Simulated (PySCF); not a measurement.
**Run report: C$_{3}$H$_{12}$Si$_{3}$, excited-state calculation**

System: C$_{3}$H$_{12}$Si$_{3}$, SMILES [SiH3][SiH]([SiH3])C1CC1.
Method: TDA BHandHLYP/3-21G, vertical, gas phase, core orbitals frozen in the response (PySCF 2.14.0).

The geometry comes from this level: GFN2-xTB. It belongs to a series of runs on one base structure; here: BHandHLYP/3-21G; 12 states, TDA.

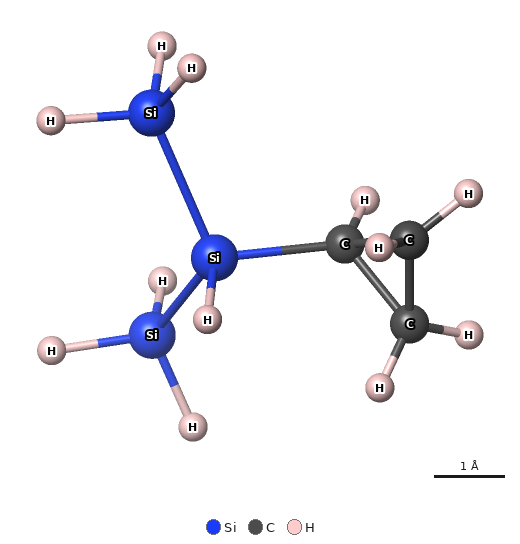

Figure 1. The structure (ball-and-stick view, seen at a tilt). Bond lengths as drawn: C–C 1.49 to 1.50 Å, C–H 1.08 to 1.09 Å, C–Si 1.90 Å, H–Si 1.47 to 1.48 Å and Si–Si 2.32 Å.

Input
```
{"job": {"kind": "uv", "xc": "BHandHLYP", "basis": "3-21G", "nstates": 12, "ntriplets": 0, "tda": true}, "charge": 0, "multiplicity": 1}
Si     1.230481     2.303168     0.300884
Si     0.490586     0.262487    -0.529280
Si     2.079574    -1.409226    -0.816397
C     -0.882770    -0.393232     0.600937
C     -2.284803     0.125423     0.462540
C     -1.965441    -1.270777     0.042378
H      1.836793     2.163775     1.628774
H      0.194857     3.331592     0.434415
H      2.266562     2.873207    -0.565112
H     -0.196372     0.493719    -1.823261
H      3.144276    -0.967837    -1.722072
H      2.737297    -1.760780     0.446312
H      1.565455    -2.666058    -1.368334
H     -0.580385    -0.629301     1.616212
H     -2.876032     0.274036     1.354678
H     -2.483829     0.854035    -0.309604
H     -2.336446    -2.088281     0.643909
H     -1.948563    -1.489631    -1.015300
```

The first line tells a small driver script what to run in PySCF; the rest is the geometry in Å.

Launched with:
```bash
OMP_NUM_THREADS=1 python <driver script> task.json out
```

What the program printed
```
coarse grid: 15576 points
cycle   1  E = -984.5431031533  dE = -1.347e-01  |g| = 2.222e-01  |ddm| = 3.644e+00
cycle   2  E = -984.5567864644  dE = -1.368e-02  |g| = 1.259e-01  |ddm| = 4.907e-01
cycle   3  E = -984.5611166449  dE = -4.330e-03  |g| = 3.781e-02  |ddm| = 2.187e-01
cycle   4  E = -984.5614960506  dE = -3.794e-04  |g| = 6.323e-03  |ddm| = 5.595e-02
cycle   5  E = -984.5615085697  dE = -1.252e-05  |g| = 1.518e-03  |ddm| = 1.163e-02
cycle   6  E = -984.5615091996  dE = -6.299e-07  |g| = 3.715e-04  |ddm| = 2.427e-03
final grid: 133872 points
cycle   7  E = -984.6036773324  dE = -6.928e-06  |g| = 1.357e-03  |ddm| = 1.104e-02
cycle   8  E = -984.6036777721  dE = -4.397e-07  |g| = 8.273e-04  |ddm| = 3.342e-03
cycle   9  E = -984.6036779794  dE = -2.073e-07  |g| = 9.692e-05  |ddm| = 1.218e-03
cycle  10  E = -984.6036779821  dE = -2.757e-09  |g| = 4.101e-05  |ddm| = 2.253e-04
cycle  11  E = -984.6036779827  dE = -5.621e-10  |g| = 6.559e-06  |ddm| = 6.981e-05
```

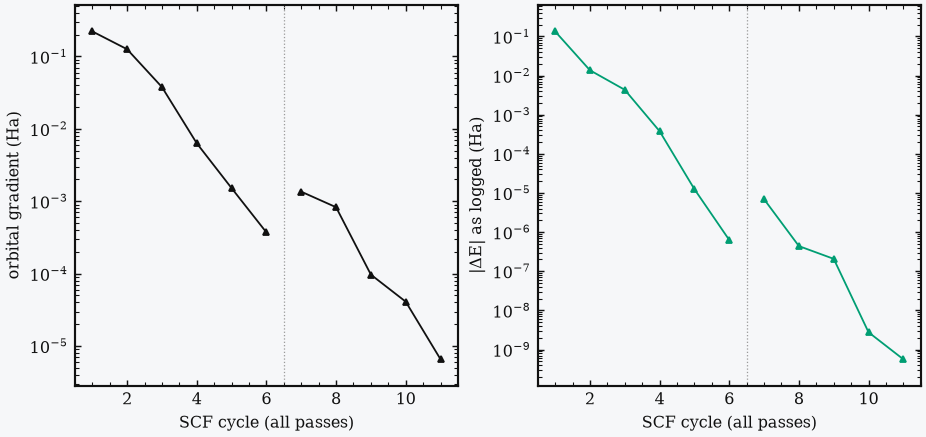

Figure 2. Convergence of the self-consistent field: orbital gradient and size of the energy change against the SCF cycle. The dotted line marks the change from a coarse to the final integration grid. The first 6 cycles use a coarse grid, the final grid takes over at cycle 7, and the field converges after 11 cycles in all.

```
converged SCF energy = -984.6036779827

Static polarisability (au): isotropic 100.142, principal 79.677 105.116 115.633

Singlet excitations
state   eV       nm        f      main configurations
  1   7.4053    167.4   0.23064   H->L 0.75, H->L+1 0.19
  2   7.7515    159.9   0.00748   H-1->L 0.96
  3   7.8154    158.6   0.20261   H->L+1 0.75, H->L 0.16
  4   8.2279    150.7   0.11242   H-1->L+1 0.73, H-2->L 0.18
  5   8.5050    145.8   0.07839   H-2->L 0.68, H-1->L+1 0.18
  6   8.7670    141.4   0.26734   H->L+3 0.59, H-1->L+2 0.16, H-3->L 0.14
  7   8.8033    140.8   0.04805   H->L+2 0.81
  8   8.8879    139.5   0.08256   H-3->L 0.36, H->L+3 0.32, H-1->L+2 0.20
  9   9.1069    136.1   0.16053   H->L+4 0.62, H-1->L+3 0.12
 10   9.1074    136.1   0.29056   H-1->L+2 0.48, H-3->L 0.20
 11   9.1690    135.2   0.08125   H-1->L+3 0.50, H-4->L 0.26
 12   9.3501    132.6   0.35165   H-4->L 0.57, H-1->L+3 0.16
```

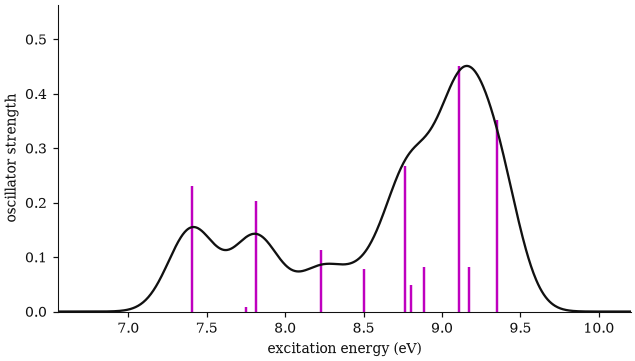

Figure 3. Computed excitations as sticks (degenerate states added up, dark ones marked on the axis), with a Gaussian envelope of 0.35 eV full width at half maximum, scaled to the tallest. Of the 12 states the lowest lies at 7.41 eV (f = 0.231); the strongest line is at 9.11 eV, or 136 nm (f = 0.451, summed over 2 states that lie within 0.004 eV).

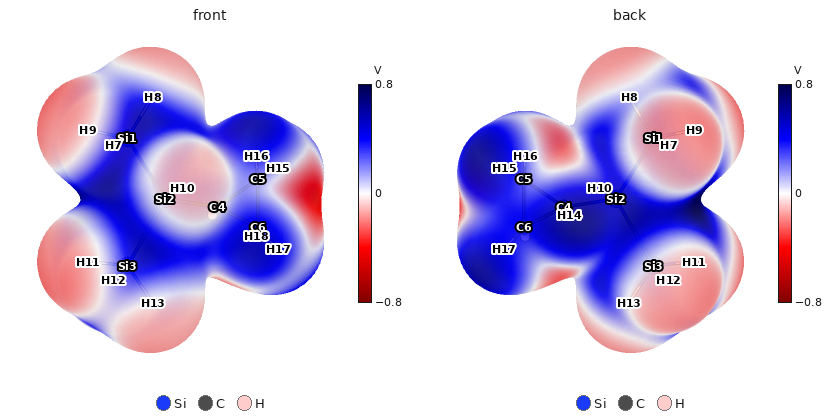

Figure 4. The electrostatic potential painted on the density surface at 0.001 e/bohr³, seen at a tilt and from behind; the colour scale runs from red (negative) to blue (positive). Its dipole moment is 1.03 D.

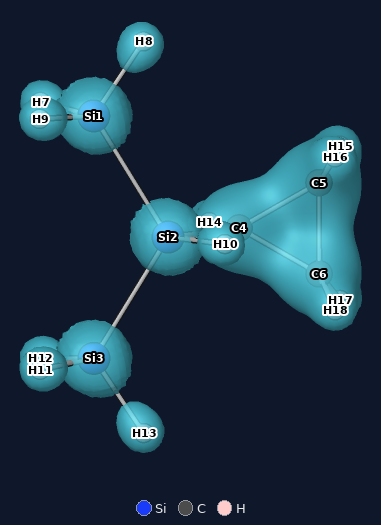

Figure 5. Isosurface of the electron density at 0.8 e/Å³ (cyan), seen at a tilt. At this value the surface falls into eleven separate pieces. It is pinched off along the C–Si (1.90 Å) and Si–Si (2.32 Å) contacts. On the grid the lowest density along these lines, outside the cores, is 1.5 e/Å³ (C–C, 1.49 Å), 0.67 e/Å³ (C–Si, 1.90 Å), 0.54 e/Å³ (Si–Si, 2.32 Å) and 1.8 e/Å³ (C–H, 1.08 Å).

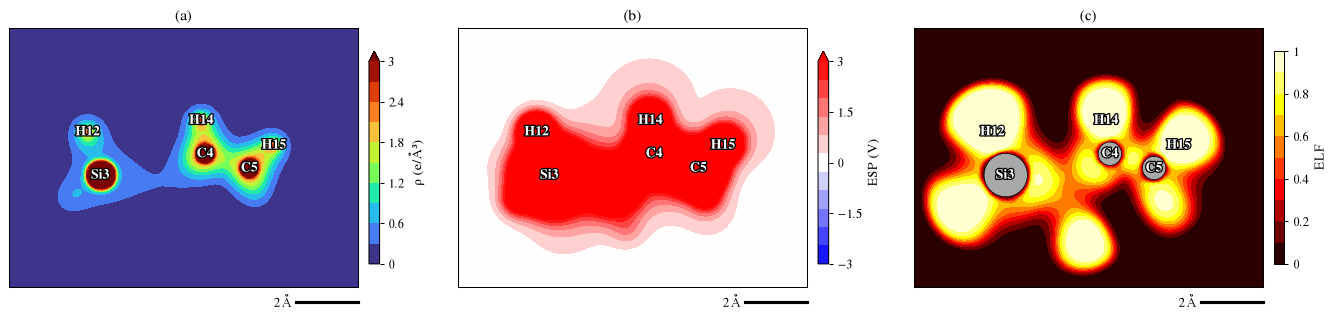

Figure 6. (a) total electron density; (b) molecular electrostatic potential; (c) electron localisation function on the plane of atoms C5, C4 and H14. Grey discs, where drawn, cover atomic cores. Si–H (1.47 Å): ρ is about 0.66 e/Å³ halfway; the ELF climbs to about 1 towards the hydrogen. The potential has no marked negative region in this plane.

Key numbers

| quantity | value |
| --- | --- |
| outcome | converged |
| total energy | −984.603678 hartree |
| HOMO | −8.76 eV |
| LUMO | 0.95 eV |
| dipole moment | 1.03 D |
| mean polarisability | 100.14 a.u. |
| lowest excitation | 7.41 eV |
| hardware | 1 CPU thread, shared host |
| wall time | 14 s |
| peak memory | 0.64 GiB |

Settings chosen away from the usual ones: BHandHLYP/3-21G; 12 states, TDA.

Hardware used: one thread of Arm Neoverse V1. The machine was shared with other jobs.
